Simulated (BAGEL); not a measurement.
# RI-MP2/def2-SVPD (density fitting with qzvpp-jkfit) run of SiH2SF2 (SMILES F[SiH](F)S)

What is the energy change on altering one bond length of SiH2SF2 at RI-MP2/def2-SVPD (density fitting with qzvpp-jkfit)? 

The calculation is run with BAGEL 1.2.2.

6 further runs of the same task are left out: 2 that didn't finish, 4 set aside as unsound or not needed.

**1. The molecule**

The species is SiH2SF2 (6 atoms), meant as a singlet with charge 0. As SMILES, `F[SiH](F)S`. The coordinates come from a PBE0-D4/def2-TZVP relaxation. This is one conformer, not always the lowest.

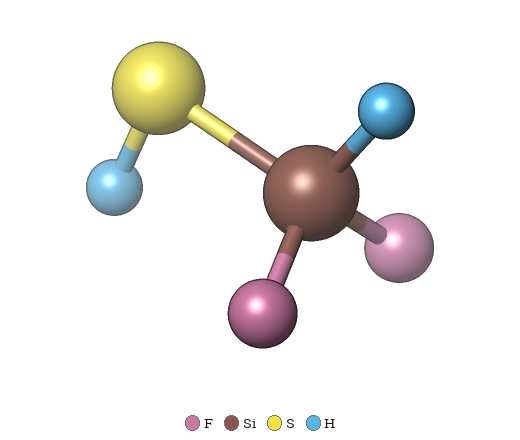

Viewed from a chosen angle; fluorine pink, silicon brown, sulfur yellow, hydrogen blue.

**2. A single-point energy at RI-MP2/def2-SVPD (density fitting with qzvpp-jkfit)**

input.json reads:

```json
{ "bagel": [

{
  "title": "molecule",
  "basis": "def2-svpd.json",
  "df_basis": "qzvpp-jkfit",
  "angstrom": true,
  "geometry": [
    { "atom": "F", "xyz": [   -0.390100,   -1.503700,    0.703600 ] },
    { "atom": "Si", "xyz": [    0.413300,   -0.308900,    0.041100 ] },
    { "atom": "F", "xyz": [    0.491500,   -0.663200,   -1.501700 ] },
    { "atom": "S", "xyz": [   -0.555100,    1.532600,    0.355800 ] },
    { "atom": "H", "xyz": [    1.769100,   -0.249400,    0.605800 ] },
    { "atom": "H", "xyz": [   -1.686500,    1.128700,   -0.250700 ] }
  ]
},
{
  "title": "hf"
},
{
  "title": "mp2",
  "ncore": 12
}

]}
```

The basis set def2-SVPD is read from a file made from the Basis Set Exchange's data (not shown).

Started as:

```sh
BAGEL_NUM_THREADS=1 BAGEL input.json > input.out
```

The program printed:

```text
* using 1 threads per process

  ===============================================================
  ===============================================================

  *** Geometry ***

  { "atom" : "F", "xyz" : [     -0.737182,     -2.841581,      1.329611 ] },
  { "atom" : "Si", "xyz" : [      0.781024,     -0.583736,      0.077668 ] },
  { "atom" : "F", "xyz" : [      0.928800,     -1.253266,     -2.837802 ] },
  { "atom" : "S", "xyz" : [     -1.048987,      2.896194,      0.672365 ] },
  { "atom" : "H", "xyz" : [      3.343114,     -0.471298,      1.144796 ] },
  { "atom" : "H", "xyz" : [     -3.187023,      2.132934,     -0.473754 ] },

  Number of auxiliary basis functions:      446

  Since a DF basis is specified, we compute 2- and 3-index integrals:
    o Being stored without compression. Storage requirement is 0.046 GB

  Number of basis functions:      113
  Number of electrons      :       50

    * METHOD: MOLECULE                             0.16

  *** RHF ***

  === Nuclear Repulsion ===
   231.4215126219

      * DIIS with orbital gradients will be used.

  === RHF iteration (def2-svpd.json) ===
      0       -885.94534740          0.02151923           0.08
      1       -886.15578513          0.01600902           0.07
      2       -886.30144280          0.00138719           0.07
      3       -886.30339926          0.00028136           0.07
      4       -886.30349736          0.00010306           0.07
      5       -886.30351104          0.00002017           0.07
      6       -886.30351157          0.00000415           0.07
      7       -886.30351158          0.00000121           0.07
      8       -886.30351159          0.00000048           0.07
      9       -886.30351159          0.00000016           0.07
     10       -886.30351159          0.00000005           0.07
     11       -886.30351159          0.00000002           0.07
     12       -886.30351159          0.00000001           0.07
    * SCF iteration converged.

    * Permanent dipole moment:
           (   -0.040014,    -0.313736,    -0.135476) a.u.

    * METHOD: HF                                   1.07

  *** RHF ***

  === Nuclear Repulsion ===
   231.4215126219

      * DIIS with orbital gradients will be used.

  === RHF iteration (def2-svpd.json) ===
      0       -886.30351159          0.00000000           0.07
    * SCF iteration converged.

    * Permanent dipole moment:
           (   -0.040014,    -0.313736,    -0.135476) a.u.

  === DF-MP2 calculation ===

    * freezing 12 orbitals
    * 3-index integral transformation done
    * assembly done

      MP2 correlation energy:   -0.6277283809      0.04

      MP2 total energy:       -886.9312399671

    * METHOD: MP2                                  0.20

  ===============================================================
```

It took 1.6 s on 1 thread of Intel Xeon 6975P-C (Granite Rapids), shared host; peak memory 0.14 GiB.

**3. The distorted shape, same level**

calc.json reads:

```json
{ "bagel": [

{
  "title": "molecule",
  "basis": "def2-svpd.json",
  "df_basis": "qzvpp-jkfit",
  "angstrom": "true",
  "geometry": [
    { "atom": "F", "xyz": [   -0.099558,   -2.056192,    0.609183 ] },
    { "atom": "Si", "xyz": [    0.703842,   -0.861392,   -0.053317 ] },
    { "atom": "F", "xyz": [    0.782042,   -1.215692,   -1.596117 ] },
    { "atom": "S", "xyz": [   -0.555100,    1.532600,    0.355800 ] },
    { "atom": "H", "xyz": [    2.059642,   -0.801892,    0.511383 ] },
    { "atom": "H", "xyz": [   -1.686500,    1.128700,   -0.250700 ] }
  ]
},
{ "title": "hf" },
{ "title": "mp2", "ncore": 12 }

]}
```

The basis set def2-SVPD is read from a file made from the Basis Set Exchange's data (not shown).

Started as:

```sh
BAGEL_NUM_THREADS=1 BAGEL calc.json > calc.out
```

The program printed:

```text
* using 1 threads per process

  ===============================================================
  ===============================================================

  *** Geometry ***

  { "atom" : "F", "xyz" : [     -0.188137,     -3.885640,      1.151189 ] },
  { "atom" : "Si", "xyz" : [      1.330069,     -1.627795,     -0.100755 ] },
  { "atom" : "F", "xyz" : [      1.477845,     -2.297325,     -3.016224 ] },
  { "atom" : "S", "xyz" : [     -1.048987,      2.896194,      0.672365 ] },
  { "atom" : "H", "xyz" : [      3.892159,     -1.515356,      0.966374 ] },
  { "atom" : "H", "xyz" : [     -3.187023,      2.132934,     -0.473754 ] },

  Number of auxiliary basis functions:      446

  Since a DF basis is specified, we compute 2- and 3-index integrals:
    o Being stored without compression. Storage requirement is 0.046 GB

  Number of basis functions:      113
  Number of electrons      :       50

    * METHOD: MOLECULE                             0.16

  *** RHF ***

  === Nuclear Repulsion ===
   209.1688797299

      * DIIS with orbital gradients will be used.

  === RHF iteration (def2-svpd.json) ===
      0       -885.85209985          0.02239798           0.07
      1       -886.07876380          0.01672083           0.07
      2       -886.24054900          0.00137942           0.07
      3       -886.24277970          0.00039585           0.07
      4       -886.24298823          0.00014227           0.07
      5       -886.24302009          0.00003545           0.07
      6       -886.24302247          0.00001051           0.07
      7       -886.24302266          0.00000325           0.07
      8       -886.24302268          0.00000145           0.07
      9       -886.24302268          0.00000060           0.07
     10       -886.24302268          0.00000019           0.07
     11       -886.24302268          0.00000007           0.07
     12       -886.24302268          0.00000003           0.07
     13       -886.24302268          0.00000001           0.07
    * SCF iteration converged.

    * Permanent dipole moment:
           (   -0.443920,     0.295477,    -0.064771) a.u.

    * METHOD: HF                                   1.14

  *** RHF ***

  === Nuclear Repulsion ===
   209.1688797299

      * DIIS with orbital gradients will be used.

  === RHF iteration (def2-svpd.json) ===
      0       -886.24302268          0.00000000           0.07
    * SCF iteration converged.

    * Permanent dipole moment:
           (   -0.443919,     0.295476,    -0.064771) a.u.

  === DF-MP2 calculation ===

    * freezing 12 orbitals
    * 3-index integral transformation done
    * assembly done

      MP2 correlation energy:   -0.6329131172      0.04

      MP2 total energy:       -886.8759358003

    * METHOD: MP2                                  0.19

  ===============================================================
```

Run time: 1.7 s. Hardware: 1 thread of Intel Xeon 6975P-C (Granite Rapids), shared host; peak memory 0.14 GiB.

**4. Summary of results**

At RI-MP2/def2-SVPD (density fitting with qzvpp-jkfit), 12 core orbitals frozen:

```
                                                          quantity          value
                                         first shape: total energy  -886.93124 Eh
         first shape: correlation energy (12 core orbitals frozen)     -627.7 mEh
                                     distorted shape: total energy  -886.87594 Eh
     distorted shape: correlation energy (12 core orbitals frozen)     -632.9 mEh
energy change with the Si2–S4 bond stretched from 2.104 to 2.736 Å       1.505 eV
```

**Reading.** With the Si2–S4 bond stretched from 2.104 to 2.736 Å the energy rises by 1.50 eV (145 kJ/mol). The first shape isn't relaxed at this level, so the change isn't measured from a minimum.
